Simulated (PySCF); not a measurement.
**C$_{4}$H$_{11}$BO$_{2}$: geometry relaxation (part 1 of 2)**

C$_{4}$H$_{11}$BO$_{2}$ (1-butaneboronic acid), SMILES CCCCB(O)O, computed with PBE0-D3(BJ)/ma-def2-SVP geometry optimisation, gas phase (PySCF 2.14.0).

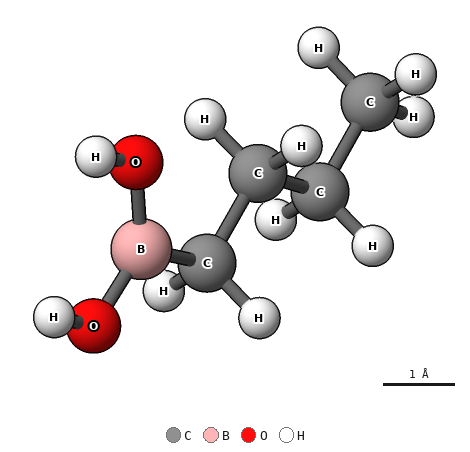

Figure 1. The input geometry (ball-and-stick view, seen at a tilt).

## Input
```
{"job": {"xc": "PBE0", "basis": "ma-def2-SVP", "d3": "d3bj", "grid": 1, "kind": "geom"}, "charge": 0, "multiplicity": 1}
C      2.806904     0.571921    -0.130750
C      1.670854    -0.428101     0.047544
C      0.301124     0.241322    -0.035498
C     -0.841391    -0.761217     0.134165
B     -2.303935    -0.125263     0.069618
O     -3.362523    -0.965250     0.201997
O     -2.441488     1.210533    -0.109539
H      2.768166     1.334036     0.644445
H      3.771645     0.072347    -0.074011
H      2.731579     1.065100    -1.097424
H      1.741884    -1.197845    -0.724648
H      1.772229    -0.922359     1.016770
H      0.196752     0.740555    -1.000127
H      0.220846     1.008748     0.735969
H     -0.723381    -1.280141     1.088132
H     -0.755000    -1.533909    -0.632912
H     -4.238408    -0.577912     0.161622
H     -3.333377     1.560071    -0.138662
```

The first line tells a small driver script what to run in PySCF; the rest is the geometry in Å.

Hardware: 1 CPU thread, shared host.

Launch command:
```bash
OMP_NUM_THREADS=1 python <driver script> task.json out
```

## What the program printed
```
step   0  E = -333.85611691  max force = 0.019708
step   1  E = -333.85825250  max force = 0.003430
step   2  E = -333.85830749  max force = 0.000225
step   3  E = -333.85830989  max force = 0.000468
step   4  E = -333.85622337  max force = 0.014312
step   5  E = -333.85778233  max force = 0.007511
step   6  E = -333.85821733  max force = 0.004036
step   7  E = -333.85831411  max force = 0.001672
step   8  E = -333.85832770  max force = 0.001203
step   9  E = -333.85835994  max force = 0.000111
step  10  E = -333.85837944  max force = 0.000326
step  11  E = -333.85840289  max force = 0.000320
step  12  E = -333.85842500  max force = 0.000148
step  13  E = -333.85847146  max force = 0.000083
step  14  E = -333.85847476  max force = 0.000074
optimisation converged
```

## Trajectory as extended XYZ (Å, eV, eV/Å), 15 frames, from step=0 to step=14
```
18
Properties=species:S:1:pos:R:3:forces:R:3 step=0 energy=-9084.68767
C     2.8069    0.5719   -0.1308   -0.3810  -0.5657   0.0954
C     1.6708   -0.4281    0.0475   -0.0646   0.9018  -0.1448
C     0.3011    0.2413   -0.0355   -0.0105  -0.9435   0.1477
C    -0.8414   -0.7612    0.1342   -0.3305   1.0134  -0.1451
B    -2.3039   -0.1253    0.0696    0.7437  -0.5434   0.0701
O    -3.3625   -0.9653    0.2020   -0.3141  -0.4514   0.0581
O    -2.4415    1.2105   -0.1095    0.1559   0.5510  -0.0757
H     2.7682    1.3340    0.6444    0.0494   0.3723   0.3055
H     3.7717    0.0723   -0.0740    0.4656  -0.1039   0.0083
H     2.7316    1.0651   -1.0974    0.0335   0.2594  -0.4040
H     1.7419   -1.1979   -0.7247    0.0092  -0.3466  -0.1939
H     1.7722   -0.9224    1.0168    0.0176  -0.2684   0.2891
H     0.1968    0.7406   -1.0001    0.0062   0.2994  -0.3093
H     0.2208    1.0088    0.7360    0.0183   0.3767   0.2068
H    -0.7234   -1.2801    1.0881   -0.0761  -0.2738   0.3563
H    -0.7550   -1.5339   -0.6329   -0.0939  -0.3690  -0.2551
H    -4.2384   -0.5779    0.1616   -0.1008   0.0832  -0.0078
H    -3.3334    1.5601   -0.1387   -0.1279   0.0085  -0.0016
18
Properties=species:S:1:pos:R:3:forces:R:3 step=1 energy=-9084.74578
C     2.8200    0.5900   -0.1366    0.0410   0.0891  -0.0149
C     1.6796   -0.3967    0.0403   -0.0254  -0.1724   0.0301
C     0.2987    0.2397   -0.0318   -0.0041   0.1764  -0.0282
C    -0.8488   -0.7464    0.1391    0.0903  -0.1746   0.0188
B    -2.3037   -0.1578    0.0752   -0.1140   0.1029  -0.0109
O    -3.3640   -1.0206    0.2013    0.0811   0.0179  -0.0106
O    -2.4703    1.1918   -0.1033    0.0079  -0.0683   0.0140
H     2.7961    1.3716    0.6418    0.0062  -0.0211  -0.0281
H     3.8035    0.0964   -0.0805   -0.0300   0.0062  -0.0001
H     2.7593    1.0992   -1.1135    0.0081  -0.0115   0.0328
H     1.7514   -1.1887   -0.7296    0.0025   0.0344   0.0440
H     1.7861   -0.9166    1.0116    0.0016   0.0191  -0.0537
H     0.1937    0.7664   -0.9989   -0.0046  -0.0193   0.0574
H     0.2247    1.0323    0.7364   -0.0051  -0.0368  -0.0473
H    -0.7470   -1.2855    1.1023   -0.0345   0.0270  -0.0532
H    -0.7779   -1.5488   -0.6223   -0.0311   0.0410   0.0482
H    -4.2376   -0.6225    0.1579    0.0023  -0.0047   0.0021
H    -3.3779    1.5066   -0.1341    0.0076  -0.0052  -0.0006
18
Properties=species:S:1:pos:R:3:forces:R:3 step=2 energy=-9084.74728
C     2.8192    0.5975   -0.1347    0.0079   0.0065  -0.0011
C     1.6801   -0.3943    0.0423    0.0010  -0.0075   0.0018
C     0.2986    0.2435   -0.0303   -0.0005   0.0088  -0.0008
C    -0.8457   -0.7483    0.1402   -0.0012  -0.0075  -0.0036
B    -2.3032   -0.1597    0.0715    0.0116  -0.0035   0.0029
O    -3.3546   -1.0324    0.1875   -0.0003   0.0062  -0.0091
O    -2.4742    1.1880   -0.0993   -0.0065  -0.0053   0.0047
H     2.7943    1.3783    0.6431    0.0000  -0.0046  -0.0047
H     3.8026    0.1048   -0.0784   -0.0073   0.0048  -0.0001
H     2.7583    1.1063   -1.1108    0.0005  -0.0028   0.0064
H     1.7538   -1.1845   -0.7267    0.0000   0.0042   0.0042
H     1.7881   -0.9134    1.0120   -0.0003   0.0024  -0.0047
H     0.1916    0.7696   -0.9955   -0.0009  -0.0023   0.0056
H     0.2216    1.0340    0.7372   -0.0013  -0.0042  -0.0039
H    -0.7507   -1.2838    1.1039   -0.0049   0.0050  -0.0028
H    -0.7770   -1.5508   -0.6183   -0.0025   0.0048   0.0043
H    -4.2329   -0.6443    0.1449    0.0029  -0.0038   0.0015
H    -3.3828    1.4996   -0.1331    0.0017  -0.0012  -0.0006
18
Properties=species:S:1:pos:R:3:forces:R:3 step=3 energy=-9084.74735
C     2.8164    0.6162   -0.1256   -0.0035  -0.0134   0.0023
C     1.6824   -0.3825    0.0497   -0.0015   0.0240  -0.0047
C     0.2971    0.2472   -0.0262    0.0064  -0.0235   0.0046
C    -0.8408   -0.7529    0.1404   -0.0176   0.0186  -0.0093
B    -2.3021   -0.1754    0.0609    0.0175  -0.0072   0.0072
O    -3.3468   -1.0578    0.1594   -0.0032  -0.0070  -0.0080
O    -2.4828    1.1718   -0.1008   -0.0035   0.0112   0.0022
H     2.7871    1.3961    0.6525   -0.0031   0.0028   0.0040
H     3.8018    0.1283   -0.0686    0.0031   0.0022   0.0008
H     2.7541    1.1249   -1.1012   -0.0023   0.0016  -0.0034
H     1.7622   -1.1721   -0.7187    0.0018  -0.0040  -0.0054
H     1.7916   -0.9006    1.0193    0.0004  -0.0023   0.0079
H     0.1891    0.7730   -0.9909   -0.0008   0.0023  -0.0076
H     0.2127    1.0363    0.7412   -0.0031   0.0049   0.0068
H    -0.7496   -1.2840    1.1065    0.0036  -0.0027   0.0088
H    -0.7637   -1.5571   -0.6148    0.0083  -0.0064  -0.0053
H    -4.2281   -0.6774    0.1135   -0.0013  -0.0004   0.0001
H    -3.3935    1.4762   -0.1411   -0.0013  -0.0008  -0.0010
18
Properties=species:S:1:pos:R:3:forces:R:3 step=4 energy=-9084.69057
C     2.6443    1.1767    0.1959   -0.1702  -0.5124   0.0512
C     1.6914   -0.0160    0.3082   -0.1612   0.7360  -0.1714
C     0.2201    0.3488    0.0962    0.3129  -0.7092   0.1346
C    -0.6916   -0.8756    0.1376   -0.4842   0.5021  -0.1955
B    -2.1854   -0.6436   -0.2873    0.2184  -0.0921   0.0845
O    -2.8803   -1.7409   -0.7032   -0.1679  -0.3270  -0.0446
O    -2.7303    0.6000   -0.2155   -0.0897   0.3722   0.0536
H     2.4674    1.9241    0.9745   -0.1127   0.1581   0.2086
H     3.6828    0.8454    0.2887    0.2654  -0.0132   0.0331
H     2.5471    1.6797   -0.7708   -0.0593   0.0994  -0.2429
H     1.9674   -0.7769   -0.4291    0.1154  -0.1827  -0.2333
H     1.8116   -0.4983    1.2836    0.0144  -0.1058   0.3069
H     0.1028    0.8600   -0.8639    0.0345   0.1265  -0.3256
H    -0.0989    1.0774    0.8461   -0.1027   0.2039   0.2649
H    -0.7512   -1.3063    1.1449    0.1645  -0.1034   0.3432
H    -0.3409   -1.6923   -0.4977    0.3753  -0.2131  -0.1849
H    -3.8152   -1.6272   -0.8837   -0.0989   0.0613  -0.0469
H    -3.6540    0.6797   -0.4642   -0.0540  -0.0005  -0.0355
18
Properties=species:S:1:pos:R:3:forces:R:3 step=5 energy=-9084.73299
C     2.7487    0.9052    0.0368   -0.1059  -0.2566   0.0298
C     1.7027   -0.1968    0.1777   -0.0525   0.3833  -0.0879
C     0.2656    0.2995    0.0343    0.1253  -0.3862   0.0652
C    -0.7646   -0.8213    0.1329   -0.2229   0.2958  -0.0824
B    -2.2631   -0.4168   -0.1140    0.1043  -0.0571   0.0348
O    -3.1657   -1.4300   -0.2827   -0.1067  -0.1522   0.0233
O    -2.6122    0.9017   -0.1445   -0.0317   0.1991   0.0170
H     2.6423    1.6706    0.8166   -0.0480   0.0851   0.1044
H     3.7646    0.4970    0.1119    0.1358  -0.0168   0.0132
H     2.6686    1.4124   -0.9337   -0.0290   0.0519  -0.1241
H     1.8836   -0.9755   -0.5776    0.0471  -0.0975  -0.1214
H     1.8193   -0.6977    1.1498    0.0104  -0.0546   0.1535
H     0.1527    0.8190   -0.9275    0.0138   0.0600  -0.1673
H     0.0592    1.0630    0.7967   -0.0370   0.1065   0.1324
H    -0.7389   -1.2987    1.1254    0.1024  -0.0717   0.1574
H    -0.5482   -1.6376   -0.5707    0.1692  -0.1243  -0.1118
H    -4.0854   -1.1759   -0.3877   -0.0448   0.0336  -0.0220
H    -3.5424    1.0942   -0.2859   -0.0297   0.0016  -0.0141
18
Properties=species:S:1:pos:R:3:forces:R:3 step=6 energy=-9084.74483
C     2.7875    0.7620   -0.0448   -0.0624  -0.1324   0.0163
C     1.6966   -0.2897    0.1124   -0.0216   0.1988  -0.0467
C     0.2832    0.2733    0.0027    0.0529  -0.2075   0.0318
C    -0.8028   -0.7891    0.1327   -0.1085   0.1608  -0.0362
B    -2.2876   -0.2969   -0.0246    0.0482  -0.0338   0.0130
O    -3.2707   -1.2493   -0.0597   -0.0370  -0.0570   0.0273
O    -2.5480    1.0415   -0.1165    0.0002   0.1122   0.0011
H     2.7184    1.5354    0.7342   -0.0244   0.0439   0.0540
H     3.7892    0.3143    0.0219    0.0682  -0.0127   0.0062
H     2.7167    1.2700   -1.0179   -0.0168   0.0260  -0.0638
H     1.8276   -1.0747   -0.6502    0.0190  -0.0529  -0.0628
H     1.8097   -0.7996    1.0830    0.0038  -0.0297   0.0790
H     0.1732    0.7966   -0.9604    0.0037   0.0291  -0.0860
H     0.1363    1.0506    0.7688   -0.0164   0.0543   0.0685
H    -0.7403   -1.2955    1.1117    0.0547  -0.0433   0.0763
H    -0.6568   -1.5987   -0.6013    0.0786  -0.0707  -0.0611
H    -4.1736   -0.9296   -0.1310   -0.0239   0.0153  -0.0111
H    -3.4717    1.2906   -0.2044   -0.0181  -0.0005  -0.0059
18
Properties=species:S:1:pos:R:3:forces:R:3 step=7 energy=-9084.74746
C     2.8010    0.6950   -0.0890   -0.0269  -0.0558   0.0084
C     1.6918   -0.3339    0.0759   -0.0113   0.0835  -0.0162
C     0.2903    0.2583   -0.0167    0.0213  -0.0860   0.0224
C    -0.8205   -0.7743    0.1358   -0.0497   0.0710  -0.0198
B    -2.2955   -0.2400    0.0232    0.0151  -0.0091   0.0089
O    -3.3117   -1.1588    0.0520   -0.0007  -0.0367  -0.0002
O    -2.5170    1.1051   -0.0938    0.0103   0.0440  -0.0050
H     2.7478    1.4714    0.6902   -0.0115   0.0192   0.0228
H     3.7968    0.2312   -0.0265    0.0280  -0.0052   0.0035
H     2.7332    1.2039   -1.0633   -0.0087   0.0114  -0.0265
H     1.8006   -1.1214   -0.6900    0.0055  -0.0217  -0.0264
H     1.8041   -0.8478    1.0463    0.0015  -0.0123   0.0331
H     0.1793    0.7813   -0.9816   -0.0005   0.0109  -0.0366
H     0.1737    1.0430    0.7496   -0.0059   0.0253   0.0265
H    -0.7389   -1.2901    1.1102    0.0247  -0.0207   0.0324
H    -0.7082   -1.5837   -0.6073    0.0290  -0.0284  -0.0246
H    -4.2044   -0.8083   -0.0034   -0.0114   0.0091  -0.0028
H    -3.4357    1.3799   -0.1556   -0.0089   0.0015  -0.0001
```

Run time: the PBE0-D3(BJ)/ma-def2-SVP geometry optimisation behind this (18 atoms in its input) took 3.6 min (wall time) on one thread of Intel Xeon 6975P-C, with a peak memory of 0.77 GiB. The machine was shared, so the time is rough.
